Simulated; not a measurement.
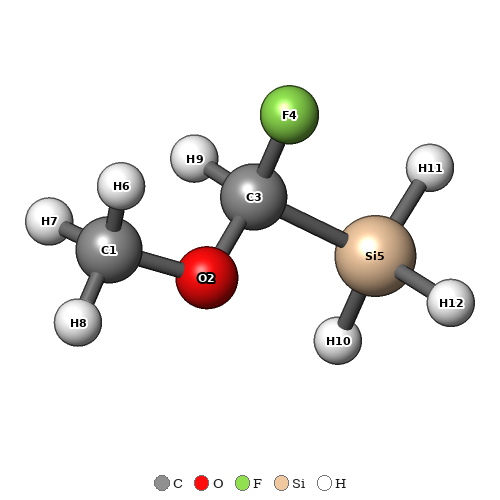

The system is C2H7FOSi, SMILES COC(F)[SiH3]; the picture shows the reference structure. The first coordinate is: dihedral C1–O2–C3–Si5; the second: dihedral O2–C3–Si5–H10. Nothing is relaxed (all other coordinates rigid). The scan uses a 10 × 11 grid. Energies are in kcal/mol, from the lowest grid point. Energies and slopes of some neighbouring points disagree (a jump in structure or state, or too coarse a mesh). These are results of RKS PBE0-D4/def2-SVP, not measurements.

Its coordinates:

```xyz
12

C    -1.9295    0.1591    0.5409
O    -0.7355   -0.4575    0.1195
C     0.3520    0.3705    0.0604
F     0.7309    0.7785    1.3337
Si    1.8016   -0.6066   -0.7211
H    -1.8488    0.5230    1.5779
H    -2.1904    1.0101   -0.1160
H    -2.7263   -0.5937    0.4838
H     0.1113    1.3061   -0.4906
H     1.4386   -0.9939   -2.1160
H     3.0114    0.2670   -0.7443
H     2.0617   -1.8180    0.1058
```

Range: dihedral C1–O2–C3–Si5 from −180 to 144°; dihedral O2–C3–Si5–H10 from −27 to 153°.

Q: What will the energy surface look like?

A: The lowest grid point is at dihedral C1–O2–C3–Si5 = −180°, dihedral O2–C3–Si5–H10 = 63°. Some other grid points that lie below all their computed neighbours, which need not make them true minima: dihedral C1–O2–C3–Si5 = 72°, dihedral O2–C3–Si5–H10 = 45° (4.9 kcal/mol higher). The highest grid point, dihedral C1–O2–C3–Si5 = 0°, dihedral O2–C3–Si5–H10 = 117°, lies 34.6 kcal/mol above the lowest.

```tsv
dihedral O2–C3–Si5–H10 ↓, dihedral C1–O2–C3–Si5 →	−180	−144	−108	−72	−36	0	36	72	108	144
153	1.1	3.2	6.1	9.4	25.7	23.0	9.0	5.1	8.4	5.5
135	2.1	4.3	7.5	9.7	31.0	30.8	15.1	5.8	9.7	6.7
117	2.3	4.4	7.9	9.4	26.5	34.6	22.0	6.4	10.1	7.2
99	1.6	3.5	7.0	8.6	17.7	30.9	22.2	6.5	9.1	6.5
81	0.5	2.2	5.6	8.1	12.7	22.3	15.8	5.9	7.6	5.3
63	0.0	1.7	4.7	8.2	13.4	16.5	9.6	5.1	7.0	4.5
45	0.4	2.4	5.2	8.9	19.5	18.1	7.5	4.9	7.5	4.8
27	1.4	3.7	6.6	9.5	27.7	25.2	10.4	5.3	8.9	5.9
9	2.2	4.5	7.8	9.6	30.2	32.1	17.2	6.0	10.0	7.0
−9	2.1	4.2	7.8	9.2	23.4	33.7	22.6	6.4	9.9	7.1
−27	1.2	3.0	6.5	8.4	15.4	28.0	20.3	6.3	8.6	6.2
```

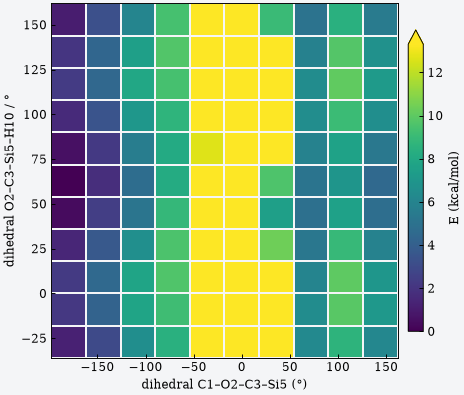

In the figure: one coloured cell a grid point, one colour for all values above the top of the scale.

Each point was launched as `dft run input.yaml --threads 1 --pin off --max-ram 2560MiB --backend cpu --events-out ev --progress --plain --runs-dir out`. Time for the 110 points that were run: 11 min on 1 thread of Arm Neoverse V1, on a shared host.
